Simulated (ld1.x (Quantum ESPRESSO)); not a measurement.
# Be: generating and testing a TM potential

Task: generate the file, and judge it by its errors in other configurations, its logarithmic derivatives, its ghosts and its cutoff.

Program: ld1.x (Quantum ESPRESSO) 7.5. Reference atom: revPBE, scalar-relativistic, spherical and spin-unpolarised. All values are calculated.

## Step 1: Starting point

The settings as typed:

```json
{
  "element": "beryllium (Be, Z = 4)",
  "type": "norm-conserving Troullier–Martins (Kleinman–Bylander form)",
  "frozen core": "none",
  "valence charge": "4",
  "reference configuration": "1s2 2s1.5 2p0.5",
  "partial waves": "1s (bound): rc 0.30 bohr; 2p (bound): rc 4.05 bohr",
  "occupied shells without a wave": "2s",
  "local potential": "all-electron potential smoothed inside 2.55 bohr (lloc = -1)",
  "core correction": "not asked for"
}
```

The nodes and maxima of the atom's own shells, from an earlier all-electron run, set the scale for the radii.

All-electron outer shells of the reference configuration (revPBE, scalar-relativistic, ld1.x):

```csv
shell,level (eV),outermost node (bohr),outermost maximum (bohr)
1s,-107.12,–,0.27
2s,-5.92,0.59,2.04
2p,-2.27,–,2.28
```

## Step 2: The generation run

Be.in reads:

```
 &input
   title='Be', zed=4., rel=1, dft='REVPBE', iswitch=3,
   config='[He] 2s1.5 2p0.5',
   nld=2, rlderiv=4.40, eminld=-10.0, emaxld=5.0, deld=0.04
 /
 &inputp
   pseudotype=2, tm=.true., lloc=-1, rcloc=2.55,
   nlcc=.false.,
   file_pseudopw='Be.UPF', file_wfcaegen='ae.wfc', file_wfcncgen='nc.wfc', file_beta='beta', file_chi='chi'
 /
2
1S  1  0   2.00   0.00  0.30  0.30  0.0
2P  2  1   0.50   0.00  4.05  4.05  0.0
 &test
   configts(1)='1s2 2s1.5 2p0.5'
 /
```

Started as:

```
$ ld1.x < Be.in > Be.out
```

What the program wrote to Be.out (without the banner and most projector matrices):

```text
     Program LD1 v.7.5
     --------------------------- All-electron run ----------------------------

     Be
     scalar relativistic calculation

     atomic number is  4.00
     dft =REVPBE   lsd =0 sic =0 latt =0  beta=0.20 tr2=1.0E-14
     Exchange-correlation= REVPBE
                           (   1   4   4   4   0   0   0)
     mesh =1041 r(mesh) = 100.85720 a.u. xmin = -7.00 dx = 0.01250
     1 Ry =  13.60569312 eV, c = 137.03599908

     n l     nl                  e(Ry)          e(Ha)          e(eV)
     1 0     1S 1( 2.00)        -7.8734        -3.9367      -107.1225
     2 0     2S 1( 1.50)        -0.4353        -0.2177        -5.9229
     2 1     2P 1( 0.50)        -0.1672        -0.0836        -2.2749

     final scf error:  5.3E-15 reached in  22 iterations

     Etot =     -29.201347 Ry,     -14.600674 Ha,    -397.304569 eV

     Ekin =      29.070860 Ry,      14.535430 Ha,     395.529206 eV
     Encl =     -66.983915 Ry,     -33.491958 Ha,    -911.362597 eV
     Eh   =      14.179349 Ry,       7.089674 Ha,     192.919866 eV
     Exc  =      -5.467641 Ry,      -2.733820 Ha,     -74.391043 eV

     normalization and overlap integrals

     s(1S/1S) =  1.000000  <r> =   0.4195  <r2> =    0.2400  r(max) =   0.2661
     s(2S/2S) =  1.000000  <r> =   2.5831  <r2> =    8.0015  r(max) =   2.0415
     s(2P/2P) =  1.000000  <r> =   3.1829  <r2> =   12.9683  r(max) =   2.2846

     ------------------------ End of All-electron run ------------------------

     --------------------- Generating NC pseudopotential ---------------------

      Generating local potential from pseudized AE potential:
      Matching radius rcloc =   2.5500

      Local pseudo, rcloc= 2.557 Estimated cut-off energy=     3.63 Ry

      Wfc   1S  rcut= 0.298  Using Troullier-Martins method

      Wfc   2P  rcut= 4.010  Using Troullier-Martins method

       Warning: n=1, l=0 expected 0 nodes, found 1
       Setting wfc to zero for this iteration
       (This warning will only be printed once per wavefunction)

     ------------------- End of pseudopotential generation -------------------

     [... the all-electron block is printed once more ...]


     Computing logarithmic derivative in   4.40383
     Computing logarithmic derivative in   4.40383
     Computing the partial wave expansion
     R is outside the sphere for l=    0 j= 0.00
     R is outside the sphere for l=    1 j= 0.00

     ---------------------- Testing the pseudopotential ----------------------

     Be
     scalar relativistic calculation

     atomic number is  4.00   valence charge is  4.00
     dft =REVPBE   lsd =0 sic =0 latt =0  beta=0.20 tr2=1.0E-14
     mesh =1041 r(mesh) = 100.85720 xmin = -7.00 dx = 0.01250

     n l     nl             e AE (Ry)        e PS (Ry)    De AE-PS (Ry)
     1 0     1S   1( 2.00)       -7.87336       -7.87414        0.00078
     2 0     2S   1( 1.50)       -0.43532       -0.34710       -0.08822  !
     2 1     2P   1( 0.50)       -0.16720       -0.16720        0.00000

     eps = 1.7E-15  iter = 14

     Etot =     -29.201347 Ry,     -14.600674 Ha,    -397.304569 eV
     Etotps =   -28.470203 Ry,     -14.235102 Ha,    -387.356851 eV

     Ekin =      27.542275 Ry,      13.771137 Ha,     374.731737 eV
     Encl =     -26.588163 Ry,     -13.294081 Ha,    -361.750385 eV
     Ehrt =      13.544513 Ry,       6.772256 Ha,     184.282486 eV
     Ecxc =      -5.330367 Ry,      -2.665183 Ha,     -72.523337 eV
     Epseu=     -37.638461 Ry,     -18.819231 Ha,    -512.097352 eV

     ---------------------- End of pseudopotential test ----------------------
```

It took 1 s on 1 thread, shared host. This counts the later configuration tests of the new file too.

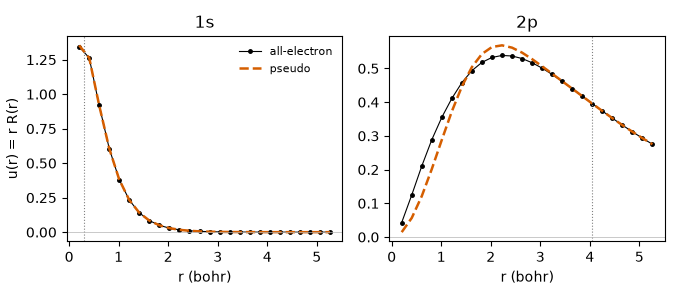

Bound waves of the atom and their pseudo partners (1s, 2p), with the matching radii dotted. The curves join 26 sampled radii.

## Step 3: Configuration tests

Be.test.in reads:

```
 &input
   title='Be', zed=4., rel=1, dft='REVPBE', iswitch=2,
   config='[He] 2s1.5 2p0.5'
 /
 &test
   file_pseudo='Be.UPF', nconf=8,
   configts(1)='1s2 2s1.5 2p0.5',
   configts(2)='1s2 2s2 2p0',
   configts(3)='1s2 2s1 2p0',
   configts(4)='1s2 2s0 2p0',
   configts(5)='1s2 2s0 2p1',
   configts(6)='1s2 2s1 2p1',
   configts(7)='1s2 2s0 2p2',
   configts(8)='1s2 2s1.5 2p0'
 /
```

Started as:

```
$ ld1.x < Be.test.in > Be.test.out
```

Be.test.out, the pseudopotential blocks, each with the warnings that came before it:

```text
     Warning: n=1, l=0 expected 0 nodes, found 1
     ---------------------- Testing the pseudopotential ----------------------

     Be
     scalar relativistic calculation

     atomic number is  4.00   valence charge is  4.00
     dft =REVPBE   lsd =0 sic =0 latt =0  beta=0.20 tr2=1.0E-14
     mesh =1041 r(mesh) = 100.85720 xmin = -7.00 dx = 0.01250

     n l     nl             e AE (Ry)        e PS (Ry)    De AE-PS (Ry)
     1 0     1S   1( 2.00)       -7.87336       -7.87414        0.00078
     2 0     2S   1( 1.50)       -0.43532       -0.34710       -0.08822  !
     2 1     2P   1( 0.50)       -0.16720       -0.16720        0.00000

     eps = 1.5E-15  iter = 14

     Etot =     -29.201347 Ry,     -14.600674 Ha,    -397.304570 eV
     Etotps =   -28.470203 Ry,     -14.235102 Ha,    -387.356850 eV

     Ekin =      27.542275 Ry,      13.771137 Ha,     374.731737 eV
     Encl =     -26.588163 Ry,     -13.294081 Ha,    -361.750385 eV
     Ehrt =      13.544513 Ry,       6.772256 Ha,     184.282486 eV
     Ecxc =      -5.330367 Ry,      -2.665183 Ha,     -72.523337 eV
     Epseu=     -37.638461 Ry,     -18.819231 Ha,    -512.097352 eV

     ---------------------- End of pseudopotential test ----------------------

     ---------------------- Testing the pseudopotential ----------------------

     Be
     scalar relativistic calculation

     atomic number is  4.00   valence charge is  4.00
     dft =REVPBE   lsd =0 sic =0 latt =0  beta=0.20 tr2=1.0E-14
     mesh =1041 r(mesh) = 100.85720 xmin = -7.00 dx = 0.01250

     n l     nl             e AE (Ry)        e PS (Ry)    De AE-PS (Ry)
     1 0     1S   1( 2.00)       -7.81623       -7.85450        0.03827  !
     2 0     2S   1( 2.00)       -0.41265       -0.33878       -0.07387  !
     2 1     2P   1( 0.00)       -0.14651       -0.15906        0.01255  !

     eps = 5.8E-15  iter = 14

     Etot =     -29.334934 Ry,     -14.667467 Ha,    -399.122112 eV
     Etotps =   -28.560111 Ry,     -14.280056 Ha,    -388.580109 eV
     dEtot_ae =      -0.133587 Ry
     dEtot_ps =      -0.089908 Ry,   Delta E=      -0.043679 Ry

     Ekin =      27.518993 Ry,      13.759496 Ha,     374.414973 eV
     Encl =     -26.643128 Ry,     -13.321564 Ha,    -362.498228 eV
     Ehrt =      13.607238 Ry,       6.803619 Ha,     185.135908 eV
     Ecxc =      -5.352964 Ry,      -2.676482 Ha,     -72.830784 eV
     Epseu=     -37.690250 Ry,     -18.845125 Ha,    -512.801977 eV

     ---------------------- End of pseudopotential test ----------------------

     ---------------------- Testing the pseudopotential ----------------------

     Be
     scalar relativistic calculation

     atomic number is  4.00   valence charge is  4.00
     dft =REVPBE   lsd =0 sic =0 latt =0  beta=0.20 tr2=1.0E-14
     mesh =1041 r(mesh) = 100.85720 xmin = -7.00 dx = 0.01250

     n l     nl             e AE (Ry)        e PS (Ry)    De AE-PS (Ry)
     1 0     1S   1( 2.00)       -8.66852       -8.59363       -0.07489  !
     2 0     2S   1( 1.00)       -1.00723       -0.86482       -0.14241  !
     2 1     2P   1( 0.00)       -0.71547       -0.68217       -0.03330  !

     eps = 1.6E-15  iter = 14

     Etot =     -28.632443 Ry,     -14.316221 Ha,    -389.564230 eV
     Etotps =   -27.965082 Ry,     -13.982541 Ha,    -380.484329 eV
     dEtot_ae =       0.568905 Ry
     dEtot_ps =       0.505121 Ry,   Delta E=       0.063784 Ry

     Ekin =      27.126089 Ry,      13.563045 Ha,     369.069248 eV
     Encl =     -23.800998 Ry,     -11.900499 Ha,    -323.829071 eV
     Ehrt =      11.235388 Ry,       5.617694 Ha,     152.865241 eV
     Ecxc =      -4.963457 Ry,      -2.481729 Ha,     -67.531276 eV
     Epseu=     -37.562105 Ry,     -18.781052 Ha,    -511.058471 eV

     ---------------------- End of pseudopotential test ----------------------

     Warning: n=2, l=1 expected 0 nodes, found 1
     ---------------------- Testing the pseudopotential ----------------------

     Be
     scalar relativistic calculation

     atomic number is  4.00   valence charge is  4.00
     dft =REVPBE   lsd =0 sic =0 latt =0  beta=0.20 tr2=1.0E-14
     mesh =1041 r(mesh) = 100.85720 xmin = -7.00 dx = 0.01250

     n l     nl             e AE (Ry)        e PS (Ry)    De AE-PS (Ry)
     1 0     1S   1( 2.00)       -9.73461       -9.51262       -0.22199  !
     2 0     2S   1( 0.00)       -1.56053       -1.30764       -0.25290  !
     2 1     2P   1( 0.00)       -1.29380       -1.15275       -0.14105  !

     eps = 5.3E-15  iter =  7

     Etot =     -27.311409 Ry,     -13.655704 Ha,    -371.590644 eV
     Etotps =   -26.828774 Ry,     -13.414387 Ha,    -365.024061 eV
     dEtot_ae =       1.889939 Ry
     dEtot_ps =       1.641430 Ry,   Delta E=       0.248509 Ry

     Ekin =      26.354892 Ry,      13.177446 Ha,     358.576566 eV
     Encl =     -20.302695 Ry,     -10.151347 Ha,    -276.232237 eV
     Ehrt =       9.030118 Ry,       4.515059 Ha,     122.861008 eV
     Ecxc =      -4.594563 Ry,      -2.297281 Ha,     -62.512208 eV
     Epseu=     -37.316525 Ry,     -18.658263 Ha,    -507.717190 eV

     ---------------------- End of pseudopotential test ----------------------

     ---------------------- Testing the pseudopotential ----------------------

     Be
     scalar relativistic calculation

     atomic number is  4.00   valence charge is  4.00
     dft =REVPBE   lsd =0 sic =0 latt =0  beta=0.20 tr2=1.0E-14
     mesh =1041 r(mesh) = 100.85720 xmin = -7.00 dx = 0.01250

     n l     nl             e AE (Ry)        e PS (Ry)    De AE-PS (Ry)
     1 0     1S   1( 2.00)       -8.71170       -8.58804       -0.12366  !
     2 0     2S   1( 0.00)       -1.01048       -0.85588       -0.15461  !
     2 1     2P   1( 1.00)       -0.72169       -0.67363       -0.04806  !

     eps = 1.4E-15  iter = 12

     Etot =     -28.342086 Ry,     -14.171043 Ha,    -385.613719 eV
     Etotps =   -27.782618 Ry,     -13.891309 Ha,    -378.001773 eV
     dEtot_ae =       0.859262 Ry
     dEtot_ps =       0.687585 Ry,   Delta E=       0.171676 Ry

     Ekin =      27.217679 Ry,      13.608839 Ha,     370.315388 eV
     Encl =     -23.874981 Ry,     -11.937491 Ha,    -324.835666 eV
     Ehrt =      11.246780 Ry,       5.623390 Ha,     153.020242 eV
     Ecxc =      -4.941195 Ry,      -2.470598 Ha,     -67.228385 eV
     Epseu=     -37.430901 Ry,     -18.715450 Ha,    -509.273352 eV

     ---------------------- End of pseudopotential test ----------------------

     ---------------------- Testing the pseudopotential ----------------------

     Be
     scalar relativistic calculation

     atomic number is  4.00   valence charge is  4.00
     dft =REVPBE   lsd =0 sic =0 latt =0  beta=0.20 tr2=1.0E-14
     mesh =1041 r(mesh) = 100.85720 xmin = -7.00 dx = 0.01250

     n l     nl             e AE (Ry)        e PS (Ry)    De AE-PS (Ry)
     1 0     1S   1( 2.00)       -7.92508       -7.89259       -0.03249  !
     2 0     2S   1( 1.00)       -0.45438       -0.35466       -0.09972  !
     2 1     2P   1( 1.00)       -0.18505       -0.17464       -0.01040  !

     eps = 4.1E-16  iter = 14

     Etot =     -29.066945 Ry,     -14.533472 Ha,    -395.475930 eV
     Etotps =   -28.380219 Ry,     -14.190110 Ha,    -386.132552 eV
     dEtot_ae =       0.134403 Ry
     dEtot_ps =       0.089984 Ry,   Delta E=       0.044418 Ry

     Ekin =      27.566445 Ry,      13.783222 Ha,     375.060588 eV
     Encl =     -26.538082 Ry,     -13.269041 Ha,    -361.069003 eV
     Ehrt =      13.486079 Ry,       6.743039 Ha,     183.487446 eV
     Ecxc =      -5.308743 Ry,      -2.654372 Ha,     -72.229133 eV
     Epseu=     -37.585917 Ry,     -18.792958 Ha,    -511.382450 eV

     ---------------------- End of pseudopotential test ----------------------

     ---------------------- Testing the pseudopotential ----------------------

     Be
     scalar relativistic calculation

     atomic number is  4.00   valence charge is  4.00
     dft =REVPBE   lsd =0 sic =0 latt =0  beta=0.20 tr2=1.0E-14
     mesh =1041 r(mesh) = 100.85720 xmin = -7.00 dx = 0.01250

     n l     nl             e AE (Ry)        e PS (Ry)    De AE-PS (Ry)
     1 0     1S   1( 2.00)       -8.01889       -7.92725       -0.09164  !
     2 0     2S   1( 0.00)       -0.48529       -0.36810       -0.11719  !
     2 1     2P   1( 2.00)       -0.21554       -0.18814       -0.02740  !

     eps = 2.0E-15  iter = 16

     Etot =     -28.797212 Ry,     -14.398606 Ha,    -391.806029 eV
     Etotps =   -28.200195 Ry,     -14.100097 Ha,    -383.683198 eV
     dEtot_ae =       0.404135 Ry
     dEtot_ps =       0.270008 Ry,   Delta E=       0.134127 Ry

     Ekin =      27.615917 Ry,      13.807959 Ha,     375.733695 eV
     Encl =     -26.447349 Ry,     -13.223675 Ha,    -359.834520 eV
     Ehrt =      13.377673 Ry,       6.688836 Ha,     182.012509 eV
     Ecxc =      -5.267706 Ry,      -2.633853 Ha,     -71.670785 eV
     Epseu=     -37.478730 Ry,     -18.739365 Ha,    -509.924098 eV

     ---------------------- End of pseudopotential test ----------------------

     ---------------------- Testing the pseudopotential ----------------------

     Be
     scalar relativistic calculation

     atomic number is  4.00   valence charge is  4.00
     dft =REVPBE   lsd =0 sic =0 latt =0  beta=0.20 tr2=1.0E-14
     mesh =1041 r(mesh) = 100.85720 xmin = -7.00 dx = 0.01250

     n l     nl             e AE (Ry)        e PS (Ry)    De AE-PS (Ry)
     1 0     1S   1( 2.00)       -8.21239       -8.19766       -0.01472  !
     2 0     2S   1( 1.50)       -0.69872       -0.59159       -0.10713  !
     2 1     2P   1( 0.00)       -0.41440       -0.40726       -0.00714  !

     eps = 5.7E-16  iter = 14

     Etot =     -29.058253 Ry,     -14.529126 Ha,    -395.357672 eV
     Etotps =   -28.328599 Ry,     -14.164299 Ha,    -385.430224 eV
     dEtot_ae =       0.143094 Ry
     dEtot_ps =       0.141604 Ry,   Delta E=       0.001490 Ry

     Ekin =      27.370297 Ry,      13.685149 Ha,     372.391863 eV
     Encl =     -25.317932 Ry,     -12.658966 Ha,    -344.468016 eV
     Ehrt =      12.425304 Ry,       6.212652 Ha,     169.054876 eV
     Ecxc =      -5.164783 Ry,      -2.582391 Ha,     -70.270447 eV
     Epseu=     -37.641485 Ry,     -18.820743 Ha,    -512.138499 eV

     ---------------------- End of pseudopotential test ----------------------
```

Excitation and ionisation energies from 1s2 2s1.5 2p0.5, with the error of the potential. A star marks tests that logged a warning.

```csv
valence configuration,charge,ΔE all-electron (eV),error AE − PS (meV)
1s2 2s2 2p0,0,-1.818,-594
1s2 2s1 2p0,+1,7.740,+868
1s2 2s0 2p0 *,+2,25.714,+3381
1s2 2s0 2p1,+1,11.691,+2336
1s2 2s1 2p1,0,1.829,+604
1s2 2s0 2p2,0,5.499,+1825
1s2 2s1.5 2p0,+0.5,1.947,+20
```

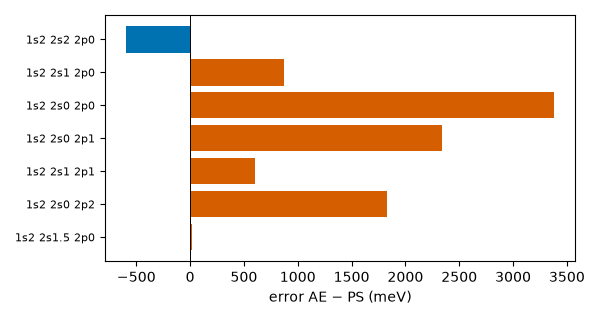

Error of the potential in each test configuration.

## Step 4: Does it scatter like the atom?

Taken from the files of the generation run. The phase is arctan(r·u′/u) with u = r·R, unwrapped, with energies in Ry. A pole is an energy at which the radial function vanishes at the test radius. The pseudo phase is shifted by a multiple of π to meet the all-electron one at the reference energy. Levels narrower than the energy grid can be missing from the poles. The last column is the largest difference on the grid between −1 and +1 Ry.

```tsv
channel	radius (bohr)	reference (Ry)	poles AE	poles PS	window around the reference with phases within 0.05 rad (Ry)	largest difference near zero (rad)
s	4.40	-7.87	-0.32, 1.61, 4.71	-0.18, 1.87	below -0.7	0.882
p	4.40	-0.17	-0.00, 1.64, 4.35	-0.00, 1.88	below 0.4	0.374
```

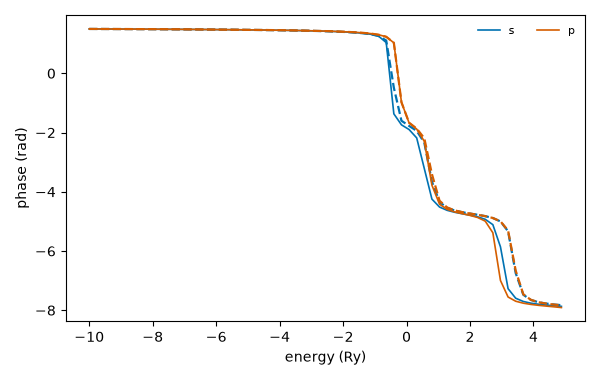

All-electron (solid) and pseudo (dashed) phases against energy.

## Step 5: Plane-wave convergence, by spherical Bessel functions

This step uses the generator's waves and projectors in a separate script. Basis: spherical Bessel functions vanishing at 20 bohr, q² up to the cutoff; potential fixed at the reference.

Even at 400 Ry an occupied level stays 74 mRy from its reference, so no cutoffs are read. The ghost test is not conclusive.

## Step 6: Outcome

| quantity | value |
| --- | --- |
| cutoffs | not determined |
| bound ghosts | not determined |
| largest miss of a reference level | 1200 meV (2s) |
| largest test error (AE − PS) | +3381 meV, for 1s2 2s0 2p0 (one of 2 tests with a warning) |
| largest phase difference near zero energy, channels read | 0.882 rad |

In words: Already in the reference configuration the 2s level is off by 1200 meV; it has no partial wave or projector of its own. By total energies transferability is poor: the largest error is 3381 meV on 25.7 eV, for 1s2 2s0 2p0. Even at 400 Ry an occupied level stays 74 mRy from its reference, so no cutoffs are read. Ghosts could not be judged. Of the channels read, s scatters worst near zero energy, by up to 0.88 rad. All of this concerns the isolated atom, not yet a solid.
